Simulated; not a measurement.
## Run report: TaH₃O₂F₄, nudged elastic band (part 2 of 2)

TaH₃O₂F₄; RKS B3LYP-D4/def2-SVP. It belongs to a series of runs on one base structure; here: band between the two ends.

Geometry of the input (Å):
```
Ta 0.0241  -0.1391  0.1844
F  1.8188  -0.7780  0.2097
O  -0.2989  -0.8474  1.9018
H  -0.3233  -0.9974  2.8489
F  0.5439  0.8531  -1.3666
F  -1.2707  1.2318  0.4591
F  -0.9007  -1.4396  -0.7889
O  1.2099  1.5615  1.2024
H  0.8214  2.4337  1.0298
H  2.1370  1.5881  0.9177
```

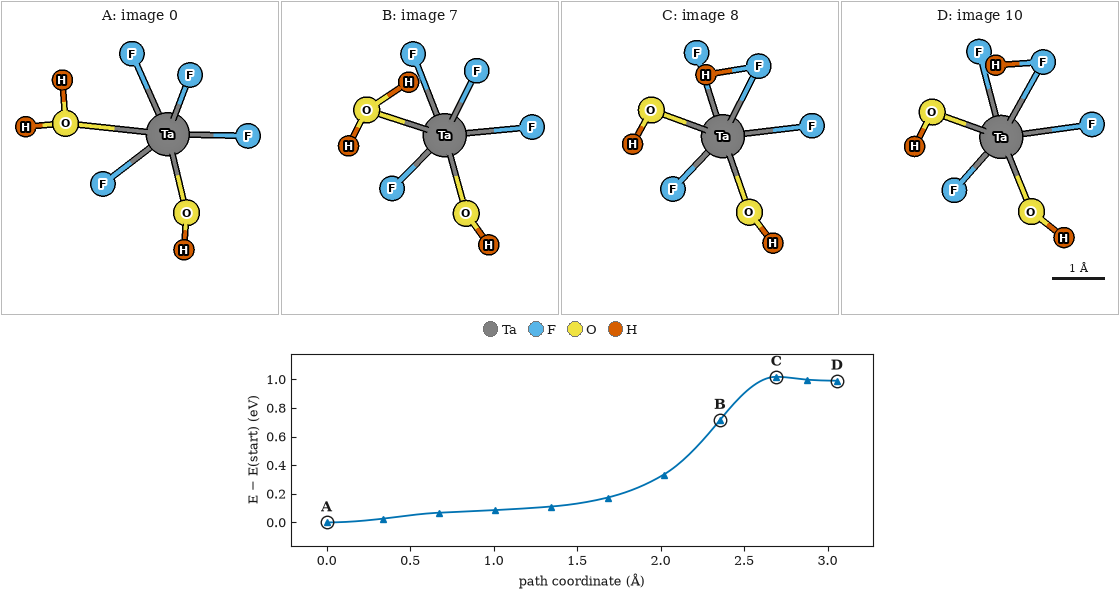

Figure 1. Images of the last band (counted from 0; ball-and-stick, seen at a tilt) above the energy along the path; the line is a cubic interpolation that uses the forces. The highest image is number 8, 1.018 eV above the start and 0.027 eV above the end (the climbing image); the end lies 0.991 eV above the start. The path is 3.06 Å long. The band converged in 24 iterations.

```
Total energy: -16560.04425519 eV, -608.5704015771 hartree
Atom 0 at    -0.136480     0.245416     0.188100 Å, force    -0.001423    -0.002092     0.005712 eV/Å
Atom 1 at     2.011868    -0.334459     0.257568 Å, force     0.000366     0.000675    -0.001797 eV/Å
Atom 2 at    -0.338654    -0.405694     1.953491 Å, force     0.005991     0.001464    -0.000001 eV/Å
Atom 3 at    -0.289194    -0.918503     2.763531 Å, force    -0.004569     0.000083    -0.000963 eV/Å
Atom 4 at     0.338618     0.903357    -1.520948 Å, force    -0.000309    -0.000109    -0.001192 eV/Å
Atom 5 at    -1.782876     1.127189     0.162764 Å, force    -0.000324     0.000149    -0.000888 eV/Å
Atom 6 at    -0.403568    -1.457755    -0.554447 Å, force     0.000579     0.000171    -0.001185 eV/Å
Atom 7 at     1.181695     1.667889     0.898776 Å, force    -0.000525     0.001918    -0.001401 eV/Å
Atom 8 at     1.146534     1.969625     1.817079 Å, force     0.000600    -0.001609    -0.000000 eV/Å
Atom 9 at     2.033656     0.669635     0.632385 Å, force    -0.000387    -0.000650     0.001716 eV/Å
Dipole moment:     0.148180     0.073531     1.062920 e Å
this run last wrote the band of iteration 24 to [file]
```

The last band as extended XYZ (Å, eV, eV/Å):
```
10
Properties=species:S:1:pos:R:3:forces:R:3 image=0 energy=-16561.06165
Ta    0.0241   -0.1391    0.1844   -0.0012   0.0024   0.0024
F     1.8188   -0.7780    0.2097    0.0005   0.0001   0.0002
O    -0.2989   -0.8474    1.9018   -0.0013  -0.0024   0.0050
H    -0.3233   -0.9974    2.8489    0.0016   0.0024  -0.0074
F     0.5439    0.8531   -1.3666   -0.0008  -0.0008   0.0009
F    -1.2707    1.2318    0.4591    0.0003  -0.0010  -0.0008
F    -0.9007   -1.4396   -0.7889    0.0007   0.0003  -0.0001
O     1.2099    1.5615    1.2024    0.0001   0.0013  -0.0005
H     0.8214    2.4337    1.0298    0.0010  -0.0014   0.0001
H     2.1370    1.5881    0.9177   -0.0010  -0.0008   0.0002
10
Properties=species:S:1:pos:R:3:forces:R:3 image=1 energy=-16561.03555
Ta    0.0355   -0.1268    0.1555   -0.0066   0.0067   0.0011
F     1.8451   -0.7202    0.1565   -0.0038  -0.0137   0.0145
O    -0.2702   -0.8195    1.8850   -0.0185  -0.0236  -0.0072
H    -0.4185   -1.0267    2.8085    0.0087  -0.0064   0.0153
F     0.4387    0.7621   -1.4859    0.0266   0.0318   0.0367
F    -1.2506    1.2507    0.4375    0.0015  -0.0109   0.0176
F    -0.8937   -1.4856   -0.7321   -0.0028   0.0123  -0.0171
O     1.2257    1.5673    1.1431   -0.0031  -0.0319   0.0767
H     0.8649    2.4625    1.2150   -0.0040   0.0112  -0.0903
H     2.1846    1.6029    1.0151    0.0020   0.0244  -0.0471
10
Properties=species:S:1:pos:R:3:forces:R:3 image=2 energy=-16560.99386
Ta    0.0379   -0.1045    0.1224    0.0050  -0.0042   0.0049
F     1.8533   -0.6835    0.1207   -0.0006  -0.0065  -0.0014
O    -0.2313   -0.7683    1.8756   -0.0172  -0.0149  -0.0123
H    -0.4288   -1.0329    2.7747    0.0048  -0.0134   0.0043
F     0.3771    0.7126   -1.5638    0.0019   0.0026   0.0079
F    -1.2603    1.2574    0.4137    0.0078   0.0037   0.0131
F    -0.8942   -1.5009   -0.7032   -0.0067   0.0037  -0.0007
O     1.2385    1.6257    0.9931   -0.0038  -0.0149   0.0122
H     0.8773    2.4088    1.4294   -0.0027   0.0253  -0.0398
H     2.1922    1.5523    1.1356    0.0115   0.0186   0.0119
10
Properties=species:S:1:pos:R:3:forces:R:3 image=3 energy=-16560.97549
Ta    0.0271   -0.0817    0.0944    0.0028  -0.0087  -0.0174
F     1.8478   -0.6569    0.1207    0.0041  -0.0120  -0.0035
O    -0.2344   -0.6923    1.8705   -0.0076  -0.0045  -0.0002
H    -0.4216   -0.9363    2.7778    0.0019  -0.0202  -0.0041
F     0.3977    0.7201   -1.5887   -0.0063  -0.0080   0.0019
F    -1.3024    1.2535    0.3423    0.0177   0.0037   0.0176
F    -0.8740   -1.5101   -0.7090   -0.0119   0.0080   0.0044
O     1.2384    1.6720    0.9408   -0.0011  -0.0013  -0.0054
H     0.9146    2.2469    1.6481   -0.0121   0.0310  -0.0260
H     2.1683    1.4515    1.1015    0.0125   0.0120   0.0327
10
Properties=species:S:1:pos:R:3:forces:R:3 image=4 energy=-16560.95057
Ta    0.0004   -0.0563    0.0845    0.0000  -0.0235  -0.0126
F     1.8287   -0.6283    0.1411    0.0127  -0.0241  -0.0113
O    -0.2637   -0.6283    1.8725    0.0068  -0.0139  -0.0033
H    -0.3754   -0.8827    2.7893   -0.0039  -0.0133   0.0018
F     0.4310    0.7730   -1.5691    0.0031  -0.0214  -0.0052
F    -1.3869    1.2241    0.2688    0.0382   0.0128   0.0264
F    -0.8302   -1.5203   -0.7264   -0.0375   0.0133  -0.0069
O     1.2166    1.7021    0.9493   -0.0100  -0.0035  -0.0079
H     1.0015    2.0823    1.8129   -0.0293   0.0285  -0.0134
H     2.1397    1.4010    0.9754    0.0199   0.0450   0.0324
10
Properties=species:S:1:pos:R:3:forces:R:3 image=5 energy=-16560.88803
Ta   -0.0316   -0.0048    0.0867    0.0240  -0.0621  -0.0286
F     1.8121   -0.5703    0.1681   -0.0100  -0.0718  -0.0307
O    -0.3089   -0.5413    1.8832    0.0343  -0.0766  -0.0204
H    -0.3499   -0.8815    2.7779   -0.0064   0.0212   0.0226
F     0.4294    0.8619   -1.5382    0.0261  -0.0525  -0.0100
F    -1.5032    1.1840    0.1958    0.0966   0.0299   0.0403
F    -0.7241   -1.5331   -0.7277   -0.1292   0.0002  -0.0397
O     1.2302    1.7139    0.9635   -0.0359   0.0116   0.0136
H     1.1142    1.9740    1.8888   -0.0604   0.0304   0.0087
H     2.0934    1.2640    0.9004    0.0608   0.1696   0.0440
10
Properties=species:S:1:pos:R:3:forces:R:3 image=6 energy=-16560.72728
Ta   -0.0610    0.0659    0.1104    0.0672  -0.2207  -0.0668
F     1.8176   -0.5003    0.1917   -0.1688  -0.1808  -0.0859
O    -0.3323   -0.4525    1.9151    0.0608  -0.0820  -0.0423
H    -0.3264   -0.8988    2.7640   -0.0025   0.0478   0.0346
F     0.3793    0.9158   -1.5267    0.0295  -0.0418  -0.0147
F    -1.6126    1.1519    0.1694    0.1927   0.0038   0.0302
F    -0.5974   -1.5350   -0.6690   -0.2704  -0.1078  -0.1171
O     1.2686    1.7014    0.9372   -0.0143   0.1025   0.0321
H     1.1991    1.9429    1.8715   -0.0006   0.0282   0.0554
H     2.0267    1.0754    0.8347    0.1064   0.4508   0.1745
10
Properties=species:S:1:pos:R:3:forces:R:3 image=7 energy=-16560.34549
Ta   -0.0935    0.1585    0.1512    0.1978  -0.4369  -0.1582
F     1.8960   -0.4064    0.2206   -0.5185  -0.3013  -0.1547
O    -0.3357   -0.4146    1.9420    0.0470  -0.0163  -0.0214
H    -0.2998   -0.9199    2.7577   -0.0032   0.0462   0.0163
F     0.3405    0.9265   -1.5229   -0.0205   0.0301  -0.0293
F    -1.7132    1.1326    0.1705    0.2982  -0.0538   0.0177
F    -0.4698   -1.4966   -0.6019   -0.2615  -0.2452  -0.1561
O     1.2669    1.6635    0.9087    0.3569   0.0154  -0.0030
H     1.1974    1.9409    1.8337    0.1954  -0.0715   0.0163
H     1.9728    0.8823    0.7387   -0.2916   1.0333   0.4726
10
Properties=species:S:1:pos:R:3:forces:R:3 image=8 energy=-16560.04394
Ta   -0.1365    0.2454    0.1881   -0.0014  -0.0021   0.0057
F     2.0119   -0.3345    0.2576    0.0004   0.0007  -0.0018
O    -0.3387   -0.4057    1.9535    0.0060   0.0015   0.0000
H    -0.2892   -0.9185    2.7635   -0.0046   0.0001  -0.0010
F     0.3386    0.9034   -1.5209   -0.0003  -0.0001  -0.0012
F    -1.7829    1.1272    0.1628   -0.0003   0.0001  -0.0009
F    -0.4036   -1.4578   -0.5544    0.0006   0.0002  -0.0012
O     1.1817    1.6679    0.8988   -0.0005   0.0019  -0.0014
H     1.1465    1.9696    1.8171    0.0006  -0.0016   0.0000
H     2.0337    0.6696    0.6324   -0.0004  -0.0006   0.0017
10
Properties=species:S:1:pos:R:3:forces:R:3 image=9 energy=-16560.06351
Ta   -0.1550    0.2828    0.2032   -0.0162   0.0297   0.0155
F     2.0648   -0.3394    0.2697    0.0250  -0.0179  -0.0061
O    -0.3493   -0.3838    1.9656   -0.0033   0.0132   0.0078
H    -0.2965   -0.9285    2.7543   -0.0029  -0.0119  -0.0087
F     0.3539    0.8894   -1.5166    0.0024  -0.0014   0.0030
F    -1.8262    1.1079    0.1383   -0.0237   0.0019  -0.0020
F    -0.3520   -1.4458   -0.5198    0.0171   0.0158   0.0139
O     1.1150    1.6929    0.8947   -0.0317   0.0066   0.0000
H     1.0822    1.9889    1.8149   -0.0251   0.0047   0.0010
H     2.1247    0.6023    0.5940    0.0583  -0.0407  -0.0244
10
Properties=species:S:1:pos:R:3:forces:R:3 image=10 energy=-16560.07108
Ta   -0.1704    0.3141    0.2199   -0.0044  -0.0046  -0.0072
F     2.0864   -0.3443    0.2824    0.0029   0.0025   0.0000
O    -0.3489   -0.3550    1.9881    0.0096  -0.0087   0.0086
H    -0.2774   -1.0115    2.6863   -0.0072   0.0106  -0.0056
F     0.3583    0.8544   -1.5177   -0.0028  -0.0019   0.0047
F    -1.8530    1.1146    0.1384   -0.0012   0.0002  -0.0029
F    -0.3345   -1.4393   -0.4601    0.0003   0.0002  -0.0018
O     1.0733    1.7253    0.8859    0.0011   0.0071   0.0112
H     1.0307    2.0290    1.8036   -0.0002   0.0007  -0.0008
H     2.1970    0.5793    0.5714    0.0017  -0.0061  -0.0062
```

Key numbers:

| quantity | value |
| --- | --- |
| outcome | converged |
| highest image above the start | 1.018 eV |
| highest image above the end | 0.027 eV |
| wall time | 8.1 min (CPU time 31 min) |
| peak memory | 0.38 GiB |

Whether the highest image is a saddle point, and of what order, was not checked.

Hardware: 4 threads of Arm Neoverse V2. The host was shared, and the program was a development build.
